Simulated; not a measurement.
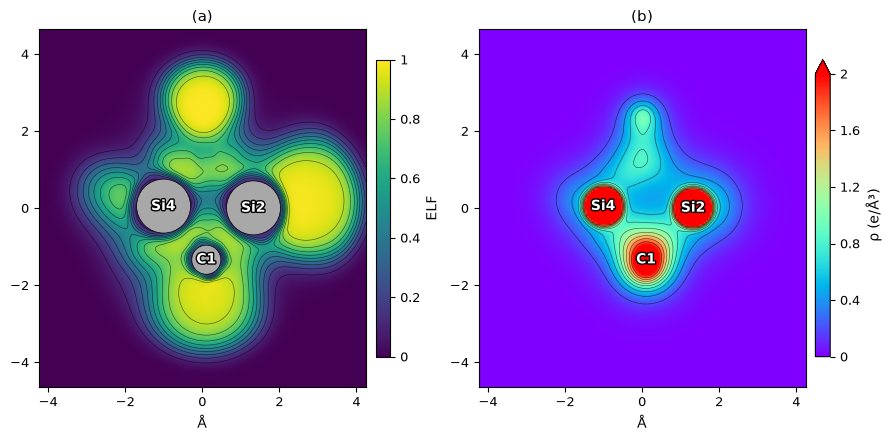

Figure. C₂H₃Si₂ (charge −1). (a) ELF; (b) total electron density on the plane of atoms C1, Si4 and Si2. Grey discs cover the atomic cores in the ELF map.

Geometry: PBE0-D4/def2-TZVPD.

These are results of an electronic-structure code, RKS PBE0-D4/def2-TZVPPD, not measurements.

```yaml
atoms:
  - { symbol: C, position_ang: [-1.3867, 0.0023, -0.1931] }
  - { symbol: Si, position_ang: [-0.4815, -1.1796, 0.8539] }
  - { symbol: C, position_ang: [1.1560, 0.0410, 1.1133] }
  - { symbol: Si, position_ang: [0.2561, 0.6577, -0.3823] }
  - { symbol: H, position_ang: [0.9954, 0.6396, 2.0105] }
  - { symbol: H, position_ang: [2.1767, -0.3590, 1.0917] }
  - { symbol: H, position_ang: [1.0609, 0.8217, -1.6662] }
```

> What do the fields say about this system?

The section cuts through C and Si sites.
C–Si (1.78 Å): the density is about 1 e/Å³ at the midpoint; the ELF peaks at about 0.85 between the atoms, as expected for a covalent bond.
Si–Si (2.33 Å): the density is about 0.5 e/Å³ at the midpoint; the ELF is about 0.50 at the midpoint.
C–Si (1.82 Å): ρ at the midpoint is about 0.95 e/Å³; the ELF peaks at about 0.85 between the atoms; localised, covalent bonding.
The ELF also peaks beside C1 and Si2, away from the bonds: lone-pair regions.

The PBE0-D4/def2-TZVPPD run behind this (7 atoms in its input) took 4.4 s on 2 threads of Arm Neoverse V1. The command was `dft run in.yaml --threads 2 --pin off --events-out ev --progress --plain --max-ram 4352MiB`. The host was shared, and the program was a development build.
